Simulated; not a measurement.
## Simulated STM of Ta(100)-(2x1)-Ag, hollow site

What would an STM show on Ta(100)-(2x1)-Ag, hollow site at several biases?

Main program and level: unnamed code; plane-wave DFT, LDA, built-in PAW, in the first sound run; inputs show where later runs differ.

## Step 1: The structure

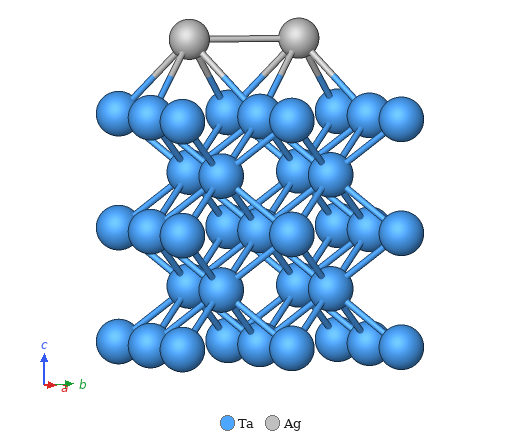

Start, viewed from the side, with the c axis up; tantalum blue, silver light grey. 1×2×1 cells are drawn. Some periodic images of atoms are drawn too.

The cell holds 11 atoms: 10 Ta and 1 Ag. Cell: a = 6.620 Å, b = 3.310 Å, c = 25.820 Å, α = 90.0°, β = 90.0°, γ = 90.0°. Vacuum lies along c.

## Step 2: Relaxing the slab

The structure is relaxed first, because levels and dipoles at a surface follow the positions of the outer atoms.

Input file input.yaml:

```yaml
crystal:
  lattice:
    - [6.62, 0.0, 0.0]
    - [0.0, 3.31, 0.0]
    - [0.0, 0.0, 25.8203067968]
  atoms:
    - { symbol: Ta, position: [0.0, 0.0, 0.3291982573] }
    - { symbol: Ta, position: [0.5, 0.0, 0.3291982573] }
    - { symbol: Ta, position: [0.25, 0.5, 0.3932950944] }
    - { symbol: Ta, position: [0.75, 0.5, 0.3932950944] }
    - { symbol: Ta, position: [0.0, 0.0, 0.4573919316] }
    - { symbol: Ta, position: [0.5, 0.0, 0.4573919316] }
    - { symbol: Ta, position: [0.25, 0.5, 0.5214887687] }
    - { symbol: Ta, position: [0.75, 0.5, 0.5214887687] }
    - { symbol: Ta, position: [0.0, 0.0, 0.5855856059] }
    - { symbol: Ta, position: [0.5, 0.0, 0.5855856059] }
    - { symbol: Ag, position: [0.25, 0.5, 0.6708017427] }
kpoints:
  mp_grid: { grid: [4, 8, 1] }
hamiltonian:
  xc: lda
scf:
  occupations: { method: fermi_dirac, width: 0.1 }
  convergence: { dr2_threshold: 1.0e-08 }
efield:
  axis: 3
  dipole_correction: true
  ramp_position: 0.97
  ramp_width: 0.06
relax:
  f_tol: 0.015
  max_steps: 90
  constraints: [{ sites: [0, 1, 2, 3] }]
output:
  write_potential: true
  write_density: true
  volumetric_format: npy
```

On the command line:

```bash
$ dft run input.yaml --threads 4 --pin off --max-ram 6144MiB --backend cpu --events-out ev --progress --plain --runs-dir out
```

Numbers of over 12 decimals in the logs are rounded to 6 here.

The program printed:

```text
Engine: dft, aarch64-unknown-linux-gnu
Pseudopotentials: kind: paw
Pseudopotential: Ta, paw, valence charge 13, recommended cutoff 420 eV (normal), Ta.paw
Pseudopotential: Ag, paw, valence charge 19, recommended cutoff 420 eV (normal), Ag.paw
Functional definition: SPW92
  exchange = slater_x
  correlation = pw_c
Crystal: 11 atoms, lattice volume = 565.780 Å³
Basis set: ecut = 420 eV, 11107 PW (Γ)
Bands: 90, of which v1, the nominal top of the filled ones, is band 75 counted from 1 (74 counted from 0)
Symmetry: 4 space group operations
Space group: Pmm2 (ITA 25), of the structure as read, at distance tolerance 8.3e-5 Å
k-points: 15 of 32
Non-local potential: Ta, projectors of the file, l = 0: 3, l = 1: 2, l = 2: 2, l = 3: 1
Non-local potential: Ag, projectors of the file, l = 0: 3, l = 1: 2, l = 2: 2, l = 3: 1
PAW form: soft (Blöchl's): semilocal exchange-correlation on the pseudo side does not see the compensation charge
PAW frozen core: Ta, regenerated for the run's functional, and the local potential with it (the file was generated under x = pbe(κ = 0.804, μ = 0.219515), c = pbe(β = 0.066725))
PAW frozen core: Ag, regenerated for the run's functional, and the local potential with it (the file was generated under x = pbe(κ = 0.804, μ = 0.219515), c = pbe(β = 0.066725))
PAW one-centre angular grid: Ta, 590 points (default); XC on 64 Gauss nodes
PAW one-centre angular grid: Ag, 590 points (default); XC on 64 Gauss nodes
Initial density: superposition of atomic densities (neutral atoms: chi_scale 0, normalization atom), corrected by the library's trained network
Initial wavefunctions: pseudopotential atomic-orbital guess
Functional: x = slater, c = lda
SCF iter   1: F=—  HF=-104275.186818 eV  |F-HF|=—  |Δ(HF+E_count)|=         —  Δρ=7.61e-3  dr2=3.18e0  ethr=1.77e-3  p=0.021 e·Å  D=6.80e-3 V/Å  ΔV_dip=-0.18 eV  dr2_dipole=7.08e-2  V_vac-E_F(+/−)=4.26/4.43 eV  ⟨swp⟩=11.5  Hψ=6561  notcnv=0
efield: sawtooth ramp at fractional position 0.9700 (set: `efield.ramp_position`, or a place that a band, a saddle search or an elastic batch's reference lends), width 0.0600; the density the first Hamiltonian is built on has a dipole p = 0.021 e·Å; the dipole correction subtracts the counter field D = 6.80e-3 V/Å, which shifts the + side's vacuum level by -0.18 eV against the − side's; the planar-averaged density in the ramp window peaks in size at 4.6e-5 e/Å³
preconditioner: auto → LDOS  [metal: Δε(μ)=0.024 eV  Ē_g=3.795 eV  σ=0.100 eV  W_gap=0.06  n_scr=106 (ndim 8)  ℏωp=12.2 eV  f_vac=0.548  D(μ)=12.14/eV (n_scr^D=66)  β→1.0]
SCF iter   2: F=—  HF=-104275.034646 eV  |F-HF|=—  |Δ(HF+E_count)|=   1.52e-1  Δρ=3.79e-3  dr2=3.77e-1  ethr=1.77e-3  p=-0.036 e·Å  D=-1.15e-2 V/Å  ΔV_dip=0.30 eV  dr2_dipole=1.71e-2  V_vac-E_F(+/−)=4.48/4.18 eV  ⟨swp⟩=3.1  Hψ=1989  notcnv=0
SCF iter   3: F=—  HF=-104275.014801 eV  |F-HF|=—  |Δ(HF+E_count)|=   1.98e-2  Δρ=2.00e-3  dr2=3.34e-2  ethr=2.53e-4  p=-0.016 e·Å  D=-4.96e-3 V/Å  ΔV_dip=0.13 eV  dr2_dipole=7.05e-4  V_vac-E_F(+/−)=4.35/4.22 eV  ⟨swp⟩=2.0  Hψ=2213  notcnv=0
SCF iter   4: F=—  HF=-104275.009495 eV  |F-HF|=—  |Δ(HF+E_count)|=   5.31e-3  Δρ=6.27e-4  dr2=2.93e-3  ethr=2.24e-5  p=-0.023 e·Å  D=-7.30e-3 V/Å  ΔV_dip=0.19 eV  dr2_dipole=2.27e-5  V_vac-E_F(+/−)=4.39/4.20 eV  ⟨swp⟩=2.5  Hψ=2697  notcnv=0
SCF iter   5: F=—  HF=-104275.009075 eV  |F-HF|=—  |Δ(HF+E_count)|=   4.20e-4  Δρ=1.22e-4  dr2=1.88e-4  ethr=1.97e-6  p=-0.022 e·Å  D=-7.19e-3 V/Å  ΔV_dip=0.19 eV  dr2_dipole=3.69e-5  V_vac-E_F(+/−)=4.38/4.20 eV  ⟨swp⟩=2.9  Hψ=2560  notcnv=0
SCF iter   6: F=—  HF=-104275.009088 eV  |F-HF|=—  |Δ(HF+E_count)|=   1.32e-5  Δρ=3.55e-5  dr2=1.35e-5  ethr=1.26e-7  p=-0.022 e·Å  D=-7.12e-3 V/Å  ΔV_dip=0.18 eV  dr2_dipole=2.00e-6  V_vac-E_F(+/−)=4.38/4.20 eV  ⟨swp⟩=2.1  Hψ=1856  notcnv=0
SCF iter   7: F=—  HF=-104275.009068 eV  |F-HF|=—  |Δ(HF+E_count)|=   1.95e-5  Δρ=1.20e-5  dr2=1.63e-6  ethr=9.05e-9  p=-0.022 e·Å  D=-7.09e-3 V/Å  ΔV_dip=0.18 eV  dr2_dipole=4.35e-7  V_vac-E_F(+/−)=4.38/4.20 eV  ⟨swp⟩=2.3  Hψ=1845  notcnv=0
SCF iter   8: F=—  HF=-104275.009064 eV  |F-HF|=—  |Δ(HF+E_count)|=   4.26e-6  Δρ=3.07e-6  dr2=1.45e-7  ethr=1.09e-9  p=-0.022 e·Å  D=-7.07e-3 V/Å  ΔV_dip=0.18 eV  dr2_dipole=1.16e-8  V_vac-E_F(+/−)=4.38/4.20 eV  ⟨swp⟩=3.0  Hψ=2508  notcnv=0
SCF iter   9: F=—  HF=-104275.009064 eV  |F-HF|=—  |Δ(HF+E_count)|=   7.35e-8  Δρ=9.05e-7  dr2=1.43e-8  ethr=9.71e-11  p=-0.022 e·Å  D=-7.06e-3 V/Å  ΔV_dip=0.18 eV  dr2_dipole=1.04e-9  V_vac-E_F(+/−)=4.38/4.20 eV  ⟨swp⟩=2.3  Hψ=1946  notcnv=0
SCF iter  10: F=-104275.009064 eV  HF=-104275.009064 eV  |F-HF|=6.26e-10  |Δ(HF+E_count)|=   5.79e-9  Δρ=2.93e-7  dr2=1.65e-9  ethr=6.71e-12  p=-0.022 e·Å  D=-7.05e-3 V/Å  ΔV_dip=0.18 eV  dr2_dipole=2.99e-12  V_vac-E_F(+/−)=4.38/4.20 eV  ⟨swp⟩=10.3  Hψ=8913  notcnv=0
SCF 1 converged in 10 iterations: F = -104275.009064 eV  dr2 = 1.65e-9
  greatest PAW one-centre occupation: 1.002 electrons in one spin orbital (limit 2), on the Ag atom at site 10 (counted from 0), in its partial waves of l = 0
relax step   1: F+E_penalty+E_count = -104275.00906421 eV  Δ(F+E_penalty+E_count) = +0.000e0 eV  max|allowed force component| = 1.513e0 eV/Å  Δτ_max = 0.0000 Å  (10 SCF iters, accepted)
Initial density: handed on by an earlier stage of this run
Initial wavefunctions: those handed on with the density
SCF iter   1: F=—  HF=-104275.829532 eV  |F-HF|=—  |Δ(HF+E_count)|=         —  Δρ=9.92e-3  dr2=4.74e0  ethr=3.10e-3  p=-0.022 e·Å  D=-7.05e-3 V/Å  ΔV_dip=0.18 eV  dr2_dipole=8.14e-1  V_vac-E_F(+/−)=4.46/4.28 eV  ⟨swp⟩=5.7  Hψ=3267  notcnv=0
efield: sawtooth ramp at fractional position 0.9700 (set: `efield.ramp_position`, or a place that a band, a saddle search or an elastic batch's reference lends), width 0.0600; the density the first Hamiltonian is built on has a dipole p = -0.022 e·Å; the dipole correction subtracts the counter field D = -7.05e-3 V/Å, which shifts the + side's vacuum level by +0.18 eV against the − side's; the planar-averaged density in the ramp window peaks in size at 4.3e-6 e/Å³
preconditioner: auto → LDOS  [metal: Δε(μ)=0.015 eV  Ē_g=3.848 eV  σ=0.100 eV  W_gap=0.04  n_scr=106 (ndim 8)  ℏωp=12.2 eV  f_vac=0.555  D(μ)=10.92/eV (n_scr^D=40)  β→1.0]
SCF iter   2: F=—  HF=-104275.607229 eV  |F-HF|=—  |Δ(HF+E_count)|=   2.22e-1  Δρ=4.48e-3  dr2=4.45e-1  ethr=3.10e-3  p=-0.028 e·Å  D=-9.01e-3 V/Å  ΔV_dip=0.23 eV  dr2_dipole=7.27e-2  V_vac-E_F(+/−)=4.47/4.24 eV  ⟨swp⟩=2.9  Hψ=1936  notcnv=0
[...]
SCF 3 converged in 9 iterations: F = -104275.826317 eV  dr2 = 1.86e-9
relax step   3: F+E_penalty+E_count = -104275.82631656 eV  Δ(F+E_penalty+E_count) = -2.692e-1 eV  max|allowed force component| = 1.047e0 eV/Å  Δτ_max = 0.1949 Å  (9 SCF iters, accepted)
[...]
relax step   4: F+E_penalty+E_count = -104276.00488147 eV  Δ(F+E_penalty+E_count) = -1.786e-1 eV  max|allowed force component| = 5.512e-1 eV/Å  Δτ_max = 0.1950 Å  (9 SCF iters, accepted)
[...]
relax step   5: F+E_penalty+E_count = -104276.13811420 eV  Δ(F+E_penalty+E_count) = -1.332e-1 eV  max|allowed force component| = 2.190e-1 eV/Å  Δτ_max = 0.2000 Å  (9 SCF iters, accepted)
[...]
relax step   6: F+E_penalty+E_count = -104276.17967447 eV  Δ(F+E_penalty+E_count) = -4.156e-2 eV  max|allowed force component| = 1.701e-1 eV/Å  Δτ_max = 0.1861 Å  (10 SCF iters, accepted)
[...]
relax step   7: F+E_penalty+E_count = -104276.18385734 eV  Δ(F+E_penalty+E_count) = -4.183e-3 eV  max|allowed force component| = 4.857e-2 eV/Å  Δτ_max = 0.0272 Å  (8 SCF iters, accepted)
[...]
relax step   8: F+E_penalty+E_count = -104276.18513172 eV  Δ(F+E_penalty+E_count) = -1.274e-3 eV  max|allowed force component| = 1.643e-2 eV/Å  Δτ_max = 0.0159 Å  (8 SCF iters, accepted)
SCF iter   1: F=—  HF=-104276.185263 eV  |F-HF|=—  |Δ(HF+E_count)|=         —  Δρ=1.93e-4  dr2=6.52e-4  ethr=1.13e-5  p=-0.040 e·Å  D=-1.26e-2 V/Å  ΔV_dip=0.33 eV  dr2_dipole=2.21e-5  V_vac-E_F(+/−)=4.53/4.20 eV  ⟨swp⟩=2.3  Hψ=1889  notcnv=0
efield: sawtooth ramp at fractional position 0.9700 (set: `efield.ramp_position`, or a place that a band, a saddle search or an elastic batch's reference lends), width 0.0600; the density the first Hamiltonian is built on has a dipole p = -0.040 e·Å; the dipole correction subtracts the counter field D = -1.26e-2 V/Å, which shifts the + side's vacuum level by +0.33 eV against the − side's; the planar-averaged density in the ramp window peaks in size at 3.0e-6 e/Å³
preconditioner: auto → LDOS  [metal: Δε(μ)=0.003 eV  Ē_g=4.105 eV  σ=0.100 eV  W_gap=0.01  n_scr=106 (ndim 8)  ℏωp=12.2 eV  f_vac=0.573  D(μ)=11.84/eV (n_scr^D=52)  β→1.0]
SCF iter   2: F=—  HF=-104276.185211 eV  |F-HF|=—  |Δ(HF+E_count)|=   5.20e-5  Δρ=1.03e-4  dr2=1.26e-4  ethr=4.37e-7  p=-0.040 e·Å  D=-1.27e-2 V/Å  ΔV_dip=0.33 eV  dr2_dipole=1.07e-7  V_vac-E_F(+/−)=4.53/4.20 eV  ⟨swp⟩=2.1  Hψ=2077  notcnv=0
SCF iter   3: F=—  HF=-104276.185211 eV  |F-HF|=—  |Δ(HF+E_count)|=   1.82e-7  Δρ=4.21e-5  dr2=2.26e-5  ethr=8.46e-8  p=-0.040 e·Å  D=-1.26e-2 V/Å  ΔV_dip=0.33 eV  dr2_dipole=1.07e-7  V_vac-E_F(+/−)=4.53/4.20 eV  ⟨swp⟩=3.0  Hψ=2507  notcnv=0
SCF iter   4: F=—  HF=-104276.185187 eV  |F-HF|=—  |Δ(HF+E_count)|=   2.35e-5  Δρ=9.61e-6  dr2=1.58e-6  ethr=1.52e-8  p=-0.040 e·Å  D=-1.26e-2 V/Å  ΔV_dip=0.33 eV  dr2_dipole=7.03e-9  V_vac-E_F(+/−)=4.53/4.20 eV  ⟨swp⟩=2.9  Hψ=2052  notcnv=0
SCF iter   5: F=—  HF=-104276.185164 eV  |F-HF|=—  |Δ(HF+E_count)|=   2.35e-5  Δρ=4.08e-6  dr2=1.19e-7  ethr=1.06e-9  p=-0.040 e·Å  D=-1.26e-2 V/Å  ΔV_dip=0.33 eV  dr2_dipole=1.38e-10  V_vac-E_F(+/−)=4.53/4.20 eV  ⟨swp⟩=2.6  Hψ=2173  notcnv=0
SCF iter   6: F=-104276.185164 eV  HF=-104276.185164 eV  |F-HF|=2.47e-10  |Δ(HF+E_count)|=   6.47e-8  Δρ=9.88e-7  dr2=9.64e-9  ethr=6.71e-12  p=-0.040 e·Å  D=-1.27e-2 V/Å  ΔV_dip=0.33 eV  dr2_dipole=9.45e-11  V_vac-E_F(+/−)=4.53/4.20 eV  ⟨swp⟩=9.3  Hψ=10734  notcnv=0
SCF 9 converged in 6 iterations: F = -104276.185164 eV  dr2 = 9.64e-9
relax step   9: F+E_penalty+E_count = -104276.18516387 eV  Δ(F+E_penalty+E_count) = -3.214e-5 eV  max|allowed force component| = 1.359e-2 eV/Å  Δτ_max = 0.0036 Å  (6 SCF iters, accepted)
NSCF: frozen V_eff on 15 k-points
the band table was solved once a step of the walk had ended and its energy, with any forces and stress, was formed, with the checks that follow a solve (6272 applications of the Hamiltonian). They found nothing against the state; the energy, forces and stress were not computed again (output.eigenvalues in the input reference)
WARN: The output density's exchange-correlation potential varies sharply where the density is thin. Do not read a vacuum level from v_tot or v_xc, or from such a field of the output density. On a cell that repeats whose density bears no net charge and no dipole along the vacuum's axis use v_es (v_loc + v_h of the components); under efield.dipole_correction with no amplitude use v_es + v_field, which holds any externa [...]
SCF converged after 6 iterations
Free energy (F): -104276.185164 eV
Harris-Foulkes:  -104276.185164 eV  (|F-HF|=2.47e-10)
Internal energy: -104275.799174 eV  (E = F + TS)
E sigma→0 (E₀):  -104275.992169 eV
Entropy (-TS):   -0.385990 eV (-35.090 meV/atom)
Fermi energy:    3.704681 eV
Dipole field:    D = -0.012660 V/Å  (p = -0.039583 e·Å, saw-weighted, corrected)
Work function:   Φ+ = 4.5309 eV   Φ− = 4.2041 eV
Levels:          The Fermi level and band energies are counted from a zero that moves with the ramp; work functions are not
--- Per-component energies (eV) ---
  E_band       = -3514.007656
  E_kinetic    = 4181.643671
  E_local      = -174693.395885  (includes V_loc(G=0)·N_el)
  E_nonlocal   = 293.954996
  E_hartree    = 85280.213012
  E_xc         = -2342.775246
  E_vxc        = -2263.407696  (∫ρ·V_xc dr)
  E_paw        = -85258.406129  (= ΣΔE_a)
  E_vpaw       = -1592.104287  (= ΣTr[D̂ρ^β])
  E_aug_tail   = 0.001690  (compensation charges beyond the density's cutoff)
  E_efield     = 0.000251  (sawtooth field / dipole correction)
  E_vefield    = -1.147786  (∫n·V_field dr)
  E_ewald      = 68259.650631
  E_core_change = 3.313835  (= ΣΔE_core)
  E_smearing   = -0.385990  (= −TS)
  E_closure    = -0.000000  (closes the sum)
  Σ components = -104276.185164   (vs F -104276.185164, Δ=0.00e0)
--- Forces (eV/Å), atoms counted from 1 ---
  atom   1  Ta     0.00183176     0.00000000     2.11030712
  atom   2  Ta    -0.00183176     0.00000000     2.11030712
  atom   3  Ta     0.00000000     0.00000000    -2.14295457
  atom   4  Ta     0.00000000     0.00000000    -2.07418632
  atom   5  Ta     0.00104003     0.00000000    -0.00694043
  atom   6  Ta    -0.00104003     0.00000000    -0.00694043
  atom   7  Ta     0.00000000     0.00000000     0.01335322
  atom   8  Ta     0.00000000     0.00000000     0.01358586
  atom   9  Ta    -0.00145622     0.00000000    -0.00889707
  atom  10  Ta     0.00145622     0.00000000    -0.00889707
  atom  11  Ag     0.00000000     0.00000000     0.00142031
  max |Σ_I F_I| component: 1.58e-4 eV/Å
--- Band table (eV; the first three rows and the last of 15) ---
  k-point 0: bands = [... 71 lower, 3.6664, 4.0035, 4.1602, 4.1627, 4.1633, 4.3499, 4.3528, 4.6073, ... 11 higher]
  k-point 1: bands = [... 71 lower, 3.5874, 3.6153, 3.8524, 3.9933, 4.2407, 4.2527, 4.3176, 4.4273, ... 11 higher]
  k-point 2: bands = [... 71 lower, 3.1992, 3.4557, 3.6485, 3.7569, 3.8215, 4.0526, 4.1160, 4.3345, ... 11 higher]
  k-point 14: bands = [... 71 lower, 3.1855, 3.2064, 3.5159, 3.5307, 3.8765, 3.9231, 4.1375, 4.3478, ... 11 higher]
--- Relaxed structure (9 steps of the walk, 9 accepted, 0 SCFs on fresh bases) ---
  F+E_penalty+E_count = -104276.18516387 eV   max|allowed force component| = 1.359e-2 eV/Å
  atoms:
    - { symbol: Ta, position: [0.0, 0.0, 0.3291982573] }
    - { symbol: Ta, position: [0.5, 0.0, 0.3291982573] }
    - { symbol: Ta, position: [0.25, 0.5, 0.3932950944] }
    - { symbol: Ta, position: [0.750000, 0.5, 0.3932950944] }
    - { symbol: Ta, position: [0.00173448, 0.0, 0.454450] }
    - { symbol: Ta, position: [0.498266, 0.0, 0.454450] }
    - { symbol: Ta, position: [0.25, 0.5, 0.518409] }
    - { symbol: Ta, position: [0.750000, 0.5, 0.517186] }
    - { symbol: Ta, position: [-0.00664339, 0.0, 0.572142] }
    - { symbol: Ta, position: [0.506643, 0.0, 0.572142] }
    - { symbol: Ag, position: [0.25, 0.5, 0.634114] }
```

It took 2.5 min on 4 threads of Arm Neoverse V2, shared host; peak memory 1.6 GiB; 9.8 min of CPU time.

Step by step:

```csv
step,energy less that of the first step (eV),largest force component (eV/Å)
1,0.0000,1.5135
2,-0.5481,1.3450
3,-0.8173,1.0469
4,-0.9958,0.5512
5,-1.1291,0.2190
6,-1.1706,0.1701
7,-1.1748,0.0486
8,-1.1761,0.0164
9,-1.1761,0.0136
```

Forces are held to the 4 operations that the run works with; a distortion that breaks them can't arise in this run.

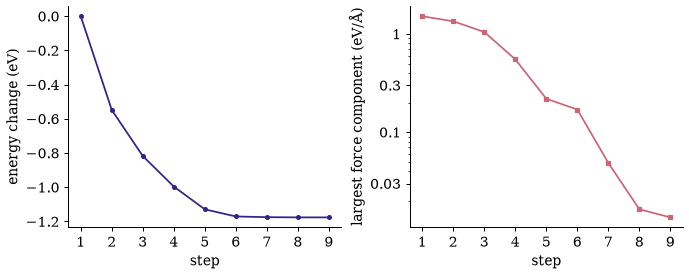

Energy and largest force along the relaxation.

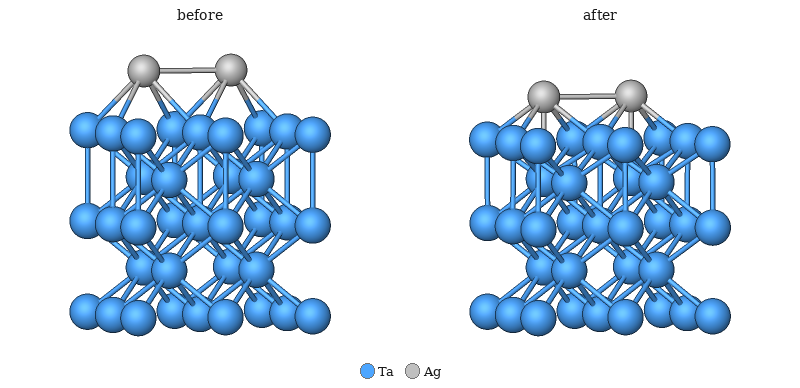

Before and after, at one scale.

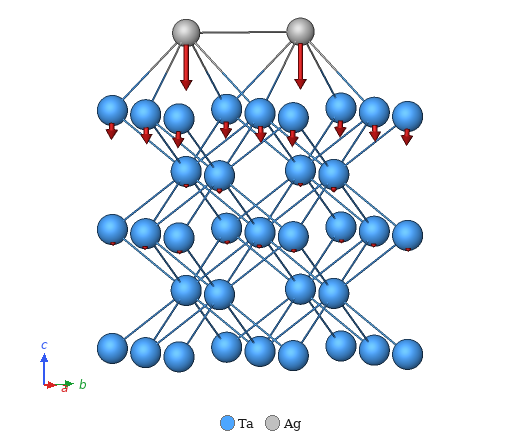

Displacements in the relaxation, exaggerated; the longest in the cell stands for 0.95 Å. 1×2×1 cells are drawn. Some periodic images of atoms are drawn too.

The atoms that moved most (Å):

```csv
atom,dx,dy,dz,length
Ag11,0.000,0.000,-0.947,0.947
Ta9,-0.044,0.000,-0.347,0.350
Ta10,0.044,0.000,-0.347,0.350
Ta8,0.000,0.000,-0.111,0.111
Ta7,0.000,0.000,-0.080,0.080
Ta5,0.011,0.000,-0.076,0.077
Ta6,-0.011,0.000,-0.076,0.077
```

Final coordinates:

```cif
data_structure
_symmetry_space_group_name_H-M 'P 1'
_symmetry_Int_Tables_number 1
_cell_length_a 6.6200
_cell_length_b 3.3100
_cell_length_c 25.8203
_cell_angle_alpha 90.000
_cell_angle_beta 90.000
_cell_angle_gamma 90.000
_cell_volume 565.78
loop_
_atom_site_label
_atom_site_type_symbol
_atom_site_fract_x
_atom_site_fract_y
_atom_site_fract_z
_atom_site_occupancy
Ta1 Ta 0.00000 0.00000 0.32920 1
Ta2 Ta 0.50000 0.00000 0.32920 1
Ta3 Ta 0.25000 0.50000 0.39330 1
Ta4 Ta 0.75000 0.50000 0.39330 1
Ta5 Ta 0.00173 0.00000 0.45445 1
Ta6 Ta 0.49827 0.00000 0.45445 1
Ta7 Ta 0.25000 0.50000 0.51841 1
Ta8 Ta 0.75000 0.50000 0.51719 1
Ta9 Ta 0.99336 0.00000 0.57214 1
Ta10 Ta 0.50664 0.00000 0.57214 1
Ag11 Ag 0.25000 0.50000 0.63411 1
```

Numbers from this step:

```
energy at zero smearing        : -104275.9922 eV
work function, upper face      : 4.531 eV
work function, lower face      : 4.204 eV
dipole along the normal        : -0.03958 e·Å
step between the vacuum levels : 0.3269 eV
```

The relaxation took 9 steps and lowered the energy by 1.2 eV; the largest force on the free atoms ends at 0.014 eV/Å.

The work function of the upper face is 4.53 eV.

(Continued in part 2 of 3.)

[Logs are printed without paths, hosts, clocks, repeated set-up lines and the standing remarks that a program may print on its own settings, such as how far it seeks lower states.]

[Hosts, paths, dates, database ids (printed as entryN), source tags and the programs' standing remarks are cut or masked in the printed files.]
